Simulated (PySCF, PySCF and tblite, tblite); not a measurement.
# C7H14Ge: conformers and averaged spectra

Which conformers does C7H14Ge (`[GeH3][CH]1CCC=CCC1`) populate, and what do their averaged NMR parameters look like?

Programs: PySCF 2.14.0 with density-fitted response routines of our own, and tblite 0.8.0. All values are computed, except where a source is named. Atoms count from 0 throughout.

## 1. The molecule as given

22 atoms, charge 0, multiplicity 1; geometry from: UFF geometry.

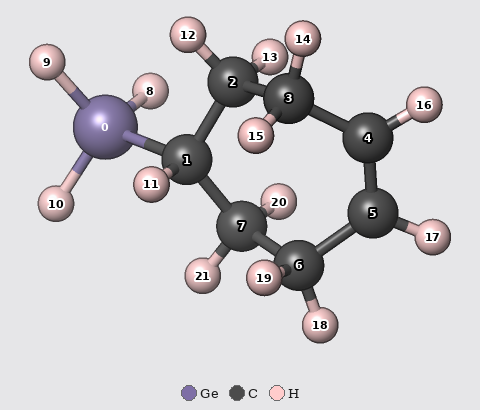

The starting geometry (germanium purple, carbon dark grey, hydrogen pink), atoms numbered.

## 2. GFN2-xTB relaxation, conformer 1

Job settings and geometry (Å):

```
{"job": {"xc": "GFN2-xTB", "basis": "xTB", "kind": "relax"}, "charge": 0, "multiplicity": 1}
Ge     2.843200    -0.051100     0.075300
C      0.913000     0.193200     0.380700
C      0.266400    -1.201100     0.509800
C     -1.203100    -1.121000     0.969000
C     -2.141000    -0.781300    -0.139000
C     -2.107200     0.390800    -0.801400
C     -1.117400     1.486600    -0.481300
C      0.335800     1.052300    -0.739900
H      3.049600    -0.803900    -1.261300
H      3.445600    -0.872200     1.241000
H      3.518100     1.337700     0.003500
H      0.814200     0.727000     1.358300
H      0.816600    -1.789200     1.269100
H      0.330100    -1.744000    -0.463600
H     -1.495600    -2.119000     1.370600
H     -1.319200    -0.402900     1.825000
H     -2.886800    -1.508100    -0.434700
H     -2.822200     0.559400    -1.594500
H     -1.348300     2.357800    -1.122400
H     -1.239600     1.819900     0.581000
H      0.395300     0.515400    -1.711200
H      0.942100     1.973400    -0.834800
```

Run with:

```bash
> OMP_NUM_THREADS=1 python ens_run.py task.json out
```

One launch serves the whole session.

Output:

```text
step      E/eV     max force
  0    -653.49584    1.589
  1    -653.57275    1.324
  2    -653.62799    0.537
  3    -653.65746    0.252
  4    -653.66556    0.253
  5    -653.67163    0.155
  6    -653.67670    0.167
  7    -653.68020    0.129
  8    -653.68228    0.120
  9    -653.68358    0.084
 10    -653.68467    0.065
 11    -653.68572    0.092
 12    -653.68658    0.082
 13    -653.68711    0.048
 14    -653.68741    0.040
 15    -653.68741    0.040
 16    -653.68753    0.037
 17    -653.68779    0.034
 18    -653.68787    0.038
 19    -653.68797    0.022
 20    -653.68807    0.019
 21    -653.68814    0.021
 22    -653.68821    0.022
 23    -653.68825    0.014
 24    -653.68829    0.013
 25    -653.68832    0.013
 26    -653.68836    0.015
 27    -653.68838    0.012
 28    -653.68840    0.009
 29    -653.68841    0.006
 30    -653.68842    0.005
 31    -653.68843    0.004
 32    -653.68843    0.005
 33    -653.68844    0.004
 34    -653.68844    0.005
 35    -653.68845    0.004
```

Gain 0.193 eV; displacement 0.04 Å root mean square.

GFN2-xTB relaxation, conformer 2:

Job settings and geometry (Å):

```
{"job": {"xc": "GFN2-xTB", "basis": "xTB", "kind": "relax"}, "charge": 0, "multiplicity": 1}
Ge     2.248900    -0.906100     0.235000
C      0.748600    -0.371000    -0.944700
C      0.494200     1.139400    -0.892600
C     -0.060600     1.678100     0.432100
C     -1.531400     1.394000     0.602700
C     -2.043100     0.158000     0.680000
C     -1.189200    -1.079100     0.631200
C     -0.492100    -1.247800    -0.722700
H      3.501700    -0.081600    -0.140700
H      2.536000    -2.409800     0.026900
H      1.915700    -0.667400     1.731100
H      1.113900    -0.600600    -1.960200
H     -0.220500     1.416100    -1.706700
H      1.445600     1.666700    -1.114900
H      0.496800     1.263900     1.305200
H      0.082700     2.773300     0.475700
H     -2.209100     2.244400     0.650700
H     -3.112900     0.039600     0.802400
H     -0.458100    -1.074600     1.473700
H     -1.850700    -1.955400     0.803300
H     -0.197500    -2.310600    -0.826800
H     -1.229200    -1.049900    -1.541300
```

Output:

```text
step      E/eV     max force
  0    -653.52916    1.061
  1    -653.58822    0.826
  2    -653.62502    0.506
  3    -653.65025    0.301
  4    -653.66462    0.298
  5    -653.67014    0.218
  6    -653.67623    0.171
  7    -653.67905    0.164
  8    -653.68215    0.166
  9    -653.68405    0.107
 10    -653.68583    0.099
 11    -653.68750    0.125
 12    -653.68897    0.094
 13    -653.68982    0.063
 14    -653.69027    0.063
 15    -653.69066    0.060
 16    -653.69118    0.055
 17    -653.69170    0.047
 18    -653.69203    0.039
 19    -653.69203    0.039
 20    -653.69214    0.035
 21    -653.69242    0.027
 22    -653.69253    0.028
 23    -653.69273    0.023
 24    -653.69283    0.030
 25    -653.69293    0.034
 26    -653.69303    0.031
 27    -653.69315    0.024
 28    -653.69325    0.018
 29    -653.69332    0.015
 30    -653.69338    0.018
 31    -653.69345    0.020
 32    -653.69353    0.019
 33    -653.69360    0.018
 34    -653.69366    0.016
 35    -653.69372    0.016
 36    -653.69377    0.016
 37    -653.69382    0.015
 38    -653.69387    0.017
 39    -653.69393    0.017
 40    -653.69397    0.012
 41    -653.69400    0.012
 42    -653.69402    0.013
 43    -653.69404    0.013
 44    -653.69407    0.014
 45    -653.69412    0.018
 46    -653.69418    0.018
 47    -653.69426    0.026
 48    -653.69435    0.024
 49    -653.69444    0.016
 50    -653.69450    0.017
 51    -653.69454    0.016
 52    -653.69458    0.017
 53    -653.69460    0.010
 54    -653.69461    0.006
 55    -653.69462    0.005
 56    -653.69462    0.004
```

The energy fell by 0.165 eV, and the atoms moved 0.07 Å (root mean square).

## 3. GFN2-xTB relaxation, conformer 3

Job settings and geometry (Å):

```
{"job": {"xc": "GFN2-xTB", "basis": "xTB", "kind": "relax"}, "charge": 0, "multiplicity": 1}
Ge     2.672000    -0.078200     0.334100
C      0.930600    -0.488200    -0.498100
C      0.297900     0.775600    -1.075900
C     -0.471400     1.618300    -0.045700
C     -1.879200     1.120400     0.224700
C     -2.263900    -0.166500     0.334000
C     -1.399700    -1.373200     0.044700
C      0.053900    -1.229100     0.535100
H      3.585700     0.606000    -0.708800
H      3.322300    -1.389400     0.827300
H      2.452600     0.871200     1.541300
H      1.146100    -1.187000    -1.331100
H     -0.405600     0.503200    -1.897200
H      1.083800     1.409200    -1.543100
H      0.084700     1.654800     0.923900
H     -0.539900     2.658500    -0.392900
H     -2.632400     1.887500     0.390700
H     -3.299500    -0.363000     0.587900
H     -1.859100    -2.243300     0.572400
H     -1.423300    -1.598800    -1.033500
H      0.062900    -0.720900     1.525400
H      0.471200    -2.247800     0.683900
```

Output:

```text
step      E/eV     max force
  0    -653.44273    1.335
  1    -653.51158    0.963
  2    -653.56052    0.572
  3    -653.58995    0.293
  4    -653.59956    0.274
  5    -653.60696    0.205
  6    -653.61424    0.244
  7    -653.61906    0.166
  8    -653.62288    0.178
  9    -653.62599    0.121
 10    -653.62924    0.136
 11    -653.63258    0.172
 12    -653.63529    0.142
 13    -653.63687    0.089
 14    -653.63778    0.080
 15    -653.63854    0.076
 16    -653.63944    0.074
 17    -653.64033    0.069
 18    -653.64096    0.050
 19    -653.64132    0.040
 20    -653.64132    0.040
 21    -653.64147    0.037
 22    -653.64180    0.035
 23    -653.64188    0.036
 24    -653.64200    0.036
 25    -653.64214    0.023
 26    -653.64221    0.026
 27    -653.64230    0.026
 28    -653.64236    0.022
 29    -653.64241    0.018
 30    -653.64246    0.019
 31    -653.64251    0.019
 32    -653.64256    0.017
 33    -653.64260    0.015
 34    -653.64264    0.012
 35    -653.64267    0.013
 36    -653.64270    0.010
 37    -653.64272    0.011
 38    -653.64275    0.010
 39    -653.64278    0.013
 40    -653.64280    0.010
 41    -653.64282    0.007
 42    -653.64283    0.006
 43    -653.64284    0.007
 44    -653.64285    0.008
 45    -653.64286    0.008
 46    -653.64287    0.008
 47    -653.64288    0.007
 48    -653.64289    0.009
 49    -653.64291    0.008
 50    -653.64293    0.008
 51    -653.64294    0.006
 52    -653.64295    0.007
 53    -653.64296    0.009
 54    -653.64297    0.007
 55    -653.64298    0.006
 56    -653.64299    0.008
 57    -653.64301    0.008
 58    -653.64302    0.009
 59    -653.64304    0.009
 60    -653.64306    0.009
 61    -653.64308    0.011
 62    -653.64311    0.011
 63    -653.64312    0.009
 64    -653.64314    0.009
 65    -653.64315    0.011
 66    -653.64317    0.010
 67    -653.64318    0.008
 68    -653.64318    0.005
 69    -653.64319    0.004
 70    -653.64319    0.005
 71    -653.64320    0.007
 72    -653.64321    0.007
 73    -653.64322    0.005
 74    -653.64322    0.004
```

The energy fell by 0.200 eV, and the atoms moved 0.07 Å (root mean square).

## 4. Shieldings, conformer 1: B97-2/pcSseg-1 in acetone

Job settings and geometry (Å):

```
{"job": {"xc": "B97-2", "basis": "pcSseg-1", "solvent": "acetone", "kind": "nmr", "pop": true}, "charge": 0, "multiplicity": 1}
Ge     2.854330    -0.049082     0.077672
C      0.901480     0.186413     0.384918
C      0.243417    -1.183598     0.519946
C     -1.221156    -1.133519     0.970231
C     -2.154213    -0.767370    -0.144823
C     -2.116683     0.387987    -0.788644
C     -1.136242     1.481478    -0.487006
C      0.316011     1.052605    -0.726449
H      3.129542    -0.773798    -1.202353
H      3.505821    -0.844043     1.167584
H      3.575482     1.261150    -0.009064
H      0.777232     0.720074     1.334991
H      0.810299    -1.762302     1.257441
H      0.307863    -1.714193    -0.434086
H     -1.501805    -2.110929     1.367057
H     -1.314121    -0.405449     1.782593
H     -2.883500    -1.513964    -0.427306
H     -2.815592     0.576079    -1.591878
H     -1.357191     2.345704    -1.116201
H     -1.242514     1.794082     0.556851
H      0.380181     0.517114    -1.677760
H      0.930948     1.954947    -0.814563
```

Output:

```text
coarse grid: 78288 points
cycle   1  E = -2352.2613813829  dE =  1.531e-01  |g| = 8.238e-01  |ddm| = 4.259e+00
cycle   2  E = -2352.2258047924  dE =  3.558e-02  |g| = 8.671e-01  |ddm| = 1.106e+00
cycle   3  E = -2352.3342043328  dE = -1.084e-01  |g| = 1.136e-01  |ddm| = 7.337e-01
cycle   4  E = -2352.3368294747  dE = -2.625e-03  |g| = 3.761e-02  |ddm| = 1.411e-01
cycle   5  E = -2352.3371451170  dE = -3.156e-04  |g| = 7.284e-03  |ddm| = 3.971e-02
cycle   6  E = -2352.3371576073  dE = -1.249e-05  |g| = 1.183e-03  |ddm| = 8.752e-03
cycle   7  E = -2352.3371578813  dE = -2.741e-07  |g| = 5.335e-04  |ddm| = 1.512e-03
final grid: 166704 points
cycle   8  E = -2352.3370898458  dE = -1.589e-07  |g| = 6.898e-04  |ddm| = 4.076e-03
cycle   9  E = -2352.3370897851  dE =  6.069e-08  |g| = 8.614e-04  |ddm| = 1.235e-03
cycle  10  E = -2352.3370899602  dE = -1.751e-07  |g| = 3.395e-05  |ddm| = 6.560e-04
cycle  11  E = -2352.3370899605  dE = -2.451e-10  |g| = 1.490e-05  |ddm| = 4.740e-05
converged SCF energy = -2352.3370899605

GIAO shielding tensors (ppm)
atom      isotropic    diamagn.    paramagn.     s11        s22        s33       span
  0 Ge    1536.776    2756.042   -1219.265   1443.722   1471.201   1695.406    251.684
  1 C      149.331     248.856     -99.525    142.039    152.727    153.226     11.187
  2 C      152.773     247.331     -94.558    142.287    152.858    163.174     20.887
  3 C      152.345     247.710     -95.365    139.392    149.994    167.649     28.258
  4 C       46.190     254.410    -208.220    -70.619     55.666    153.524    224.143
  5 C       46.169     254.402    -208.233    -70.652     55.633    153.525    224.177
  6 C      152.336     247.711     -95.375    139.378    149.982    167.648     28.269
  7 C      152.774     247.322     -94.548    142.299    152.862    163.160     20.860
  8 H       28.677      29.668      -0.991     22.281     24.366     39.385     17.103
  9 H       28.506      29.550      -1.044     21.817     23.517     40.185     18.368
 10 H       28.506      29.549      -1.043     21.817     23.514     40.187     18.370
 11 H       29.971      32.917      -2.946     26.850     29.949     33.114      6.265
 12 H       29.900      31.964      -2.064     23.069     31.501     35.131     12.062
 13 H       30.597      32.220      -1.623     26.128     31.144     34.518      8.390
 14 H       29.411      29.780      -0.370     24.204     27.765     36.262     12.058
 15 H       29.396      30.878      -1.481     27.205     27.419     33.566      6.361
 16 H       25.388      30.042      -4.654     22.972     26.115     27.078      4.106
 17 H       25.388      30.042      -4.654     22.971     26.114     27.078      4.107
 18 H       29.410      29.777      -0.368     24.204     27.764     36.261     12.058
 19 H       29.396      30.877      -1.481     27.206     27.420     33.564      6.358
 20 H       30.596      32.215      -1.618     26.130     31.141     34.519      8.389
 21 H       29.901      31.960      -2.059     23.071     31.497     35.135     12.064
```

Wall time 50 s (1 thread of Arm Neoverse V1, shared host); peak memory 1.2 GiB.

In short: HOMO -6.56 eV, LUMO 0.40 eV; dipole 0.87 D.

## 5. Single-point energy, conformer 1: B3LYP/def2-SVP in acetone

Changed since step 4:

```diff
@@ -1,2 +1,2 @@
-{"job": {"xc": "B97-2", "basis": "pcSseg-1", "solvent": "acetone", "kind": "nmr", "pop": true}, "charge": 0, "multiplicity": 1}
+{"job": {"xc": "B3LYP", "basis": "def2-SVP", "solvent": "acetone", "kind": "sp"}, "charge": 0, "multiplicity": 1}
 Ge     2.854330    -0.049082     0.077672
```

Output:

```text
coarse grid: 78288 points
cycle   1  E = -2351.6607480795  dE =  1.767e-01  |g| = 5.828e-01  |ddm| = 4.839e+00
cycle   2  E = -2351.6226021518  dE =  3.815e-02  |g| = 7.194e-01  |ddm| = 1.325e+00
cycle   3  E = -2351.7313571855  dE = -1.088e-01  |g| = 7.076e-02  |ddm| = 8.172e-01
cycle   4  E = -2351.7324775945  dE = -1.120e-03  |g| = 2.707e-02  |ddm| = 1.166e-01
cycle   5  E = -2351.7326443050  dE = -1.667e-04  |g| = 7.072e-03  |ddm| = 3.535e-02
cycle   6  E = -2351.7326567420  dE = -1.244e-05  |g| = 1.275e-03  |ddm| = 1.084e-02
cycle   7  E = -2351.7326571204  dE = -3.785e-07  |g| = 3.015e-04  |ddm| = 1.436e-03
final grid: 166704 points
cycle   8  E = -2351.7326172824  dE = -1.697e-07  |g| = 4.139e-04  |ddm| = 5.495e-03
cycle   9  E = -2351.7326172597  dE =  2.277e-08  |g| = 5.239e-04  |ddm| = 9.313e-04
cycle  10  E = -2351.7326173236  dE = -6.389e-08  |g| = 2.446e-05  |ddm| = 4.791e-04
cycle  11  E = -2351.7326173237  dE = -1.278e-10  |g| = 1.193e-05  |ddm| = 4.677e-05
converged SCF energy = -2351.7326173237
```

Wall time 18 s (1 thread of Arm Neoverse V1, shared host); peak memory 1.1 GiB.

This run: HOMO -6.48 eV, LUMO 0.42 eV; dipole 0.95 D.

## 6. Shieldings, conformer 2: B97-2/pcSseg-1 in acetone

Job settings and geometry (Å):

```
{"job": {"xc": "B97-2", "basis": "pcSseg-1", "solvent": "acetone", "kind": "nmr", "pop": false}, "charge": 0, "multiplicity": 1}
Ge     2.213859    -0.887366     0.296262
C      0.730549    -0.365129    -0.930667
C      0.458091     1.136704    -0.922045
C     -0.064070     1.679630     0.410505
C     -1.517075     1.384448     0.623739
C     -2.018933     0.162893     0.709658
C     -1.200883    -1.087617     0.605123
C     -0.514459    -1.230614    -0.755574
H      3.449341    -0.113885    -0.050400
H      2.534714    -2.338999     0.110219
H      2.017227    -0.700054     1.770747
H      1.131679    -0.599983    -1.927913
H     -0.260260     1.380278    -1.710946
H      1.396454     1.648215    -1.160803
H      0.526346     1.237687     1.221313
H      0.092192     2.759457     0.437408
H     -2.176008     2.238895     0.695971
H     -3.082924     0.031237     0.851489
H     -0.430888    -1.092642     1.385129
H     -1.844020    -1.954054     0.768952
H     -0.215769    -2.276169    -0.885083
H     -1.235576    -0.993546    -1.543934
```

Output:

```text
coarse grid: 78288 points
cycle   1  E = -2352.2593546337  dE =  1.650e-01  |g| = 8.225e-01  |ddm| = 4.247e+00
cycle   2  E = -2352.2278736619  dE =  3.148e-02  |g| = 8.565e-01  |ddm| = 1.064e+00
cycle   3  E = -2352.3314114494  dE = -1.035e-01  |g| = 1.119e-01  |ddm| = 6.964e-01
cycle   4  E = -2352.3338574583  dE = -2.446e-03  |g| = 4.022e-02  |ddm| = 1.381e-01
cycle   5  E = -2352.3342188731  dE = -3.614e-04  |g| = 6.858e-03  |ddm| = 4.193e-02
cycle   6  E = -2352.3342296048  dE = -1.073e-05  |g| = 9.522e-04  |ddm| = 7.958e-03
cycle   7  E = -2352.3342297758  dE = -1.710e-07  |g| = 4.823e-04  |ddm| = 1.328e-03
final grid: 166704 points
cycle   8  E = -2352.3340569153  dE = -1.700e-07  |g| = 5.754e-04  |ddm| = 3.589e-03
cycle   9  E = -2352.3340568775  dE =  3.778e-08  |g| = 7.087e-04  |ddm| = 9.985e-04
cycle  10  E = -2352.3340569929  dE = -1.154e-07  |g| = 2.471e-05  |ddm| = 5.309e-04
cycle  11  E = -2352.3340569930  dE = -9.959e-11  |g| = 1.488e-05  |ddm| = 3.474e-05
converged SCF energy = -2352.3340569930

GIAO shielding tensors (ppm)
atom      isotropic    diamagn.    paramagn.     s11        s22        s33       span
  0 Ge    1569.155    2756.617   -1187.462   1475.587   1539.147   1692.731    217.144
  1 C      148.229     247.725     -99.496    140.540    150.357    153.789     13.248
  2 C      153.305     245.919     -92.614    146.437    150.670    162.807     16.369
  3 C      155.394     248.940     -93.546    143.737    157.407    165.038     21.302
  4 C       45.775     254.707    -208.932    -70.661     55.303    152.684    223.346
  5 C       45.787     254.702    -208.915    -70.645     55.326    152.680    223.325
  6 C      155.384     248.938     -93.554    143.729    157.398    165.025     21.296
  7 C      153.295     245.908     -92.612    146.428    150.656    162.802     16.374
  8 H       28.605      29.866      -1.262     21.906     23.386     40.523     18.617
  9 H       28.603      29.864      -1.260     21.903     23.385     40.522     18.619
 10 H       27.776      29.566      -1.790     21.114     24.223     37.990     16.876
 11 H       29.305      31.506      -2.202     25.966     26.832     35.116      9.150
 12 H       30.219      31.034      -0.815     26.036     28.244     36.376     10.339
 13 H       29.866      31.208      -1.341     24.917     28.866     35.815     10.898
 14 H       29.260      31.474      -2.213     25.475     30.363     31.943      6.468
 15 H       29.565      30.091      -0.526     24.258     27.916     36.522     12.265
 16 H       25.411      30.142      -4.731     23.112     26.060     27.060      3.948
 17 H       25.411      30.141      -4.730     23.112     26.061     27.059      3.947
 18 H       29.266      31.476      -2.210     25.485     30.367     31.944      6.459
 19 H       29.564      30.090      -0.526     24.258     27.914     36.521     12.263
 20 H       29.866      31.205      -1.338     24.917     28.865     35.817     10.901
 21 H       30.219      31.033      -0.813     26.039     28.245     36.374     10.334
```

Wall time 45 s (1 thread of Arm Neoverse V1, shared host); peak memory 1.4 GiB.

In short: HOMO -6.65 eV, LUMO 0.34 eV; dipole 0.99 D.

## 7. Single-point energy, conformer 2: B3LYP/def2-SVP in acetone

Changed since step 6:

```diff
@@ -1,2 +1,2 @@
-{"job": {"xc": "B97-2", "basis": "pcSseg-1", "solvent": "acetone", "kind": "nmr", "pop": false}, "charge": 0, "multiplicity": 1}
+{"job": {"xc": "B3LYP", "basis": "def2-SVP", "solvent": "acetone", "kind": "sp"}, "charge": 0, "multiplicity": 1}
 Ge     2.213859    -0.887366     0.296262
```

Output:

```text
coarse grid: 78288 points
cycle   1  E = -2351.6584274854  dE =  1.880e-01  |g| = 5.815e-01  |ddm| = 4.833e+00
cycle   2  E = -2351.6245248931  dE =  3.390e-02  |g| = 7.078e-01  |ddm| = 1.286e+00
cycle   3  E = -2351.7281850019  dE = -1.037e-01  |g| = 7.283e-02  |ddm| = 7.844e-01
cycle   4  E = -2351.7293546853  dE = -1.170e-03  |g| = 2.837e-02  |ddm| = 1.227e-01
cycle   5  E = -2351.7295373922  dE = -1.827e-04  |g| = 6.689e-03  |ddm| = 3.657e-02
cycle   6  E = -2351.7295482114  dE = -1.082e-05  |g| = 1.110e-03  |ddm| = 1.030e-02
cycle   7  E = -2351.7295485007  dE = -2.893e-07  |g| = 3.066e-04  |ddm| = 1.377e-03
final grid: 166704 points
cycle   8  E = -2351.7294012822  dE = -1.652e-07  |g| = 3.963e-04  |ddm| = 4.860e-03
cycle   9  E = -2351.7294012634  dE =  1.883e-08  |g| = 4.909e-04  |ddm| = 8.566e-04
cycle  10  E = -2351.7294013182  dE = -5.479e-08  |g| = 2.255e-05  |ddm| = 4.530e-04
cycle  11  E = -2351.7294013183  dE = -1.110e-10  |g| = 9.850e-06  |ddm| = 4.428e-05
converged SCF energy = -2351.7294013183
```

Wall time 17 s (1 thread of Arm Neoverse V1, shared host); peak memory 1.1 GiB.

In short: HOMO -6.57 eV, LUMO 0.35 eV; dipole 0.99 D.

(Part 1 of 2 ends here.)
